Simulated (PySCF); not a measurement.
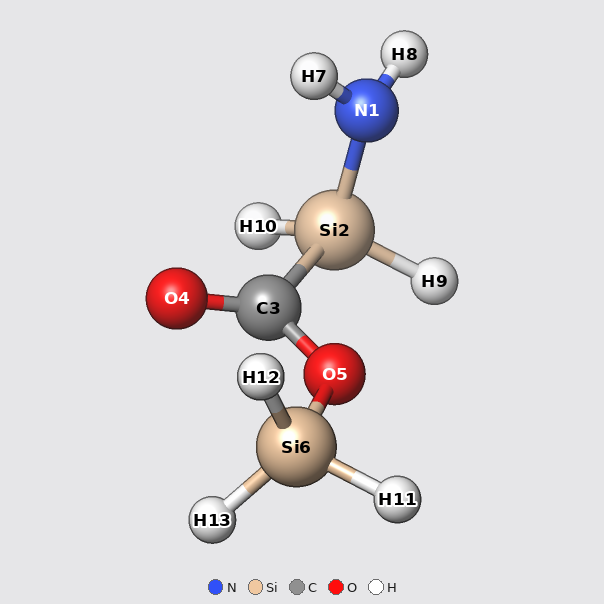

The computed structure is the end point of a GFN2-xTB optimisation. No frequency run is at hand to confirm it as a minimum. Method: B3LYP/pcJ-1 indirect spin-spin coupling, non-relativistic, gas phase (PySCF 2.14.0). Isotopes: 13C, 1H, 15N, 17O, 29Si.

Give the spin–spin coupling constants of these pairs, with the number of bonds between them: N1/Si2, N1/H8, Si2/H9, Si2/H10, O5/Si6, Si6/H12, N1/H10, Si2/H7, Si2/O4, Si2/O5, C3/Si6, Si2/Si6.

| pair | bonds apart | J (Hz) |
| --- | --- | --- |
| N1, Si2 | 1 | 12.4 |
| N1, H8 | 1 | −77.9 |
| Si2, H9 | 1 | −237.4 |
| Si2, H10 | 1 | −224.5 |
| O5, Si6 | 1 | −30.1 |
| Si6, H12 | 1 | −240.6 |
| N1, H10 | 2 | −1.6 |
| Si2, H7 | 2 | −1.0 |
| Si2, O4 | 2 | 8.1 |
| Si2, O5 | 2 | 29.1 |
| C3, Si6 | 2 | 4.5 |
| Si2, Si6 | 3 | 3.7 |

The geometry is semi-empirical. Around Si such bond lengths and angles can be off by a tenth of an ångström or more and by several degrees, and values that hang on the shape move with them.

The B3LYP/pcJ-1 indirect spin-spin coupling run behind this (13 atoms in its input) needed 89 s (wall time) on one thread of Arm Neoverse N1, with a peak memory of 1 GiB. The host was shared with other jobs.
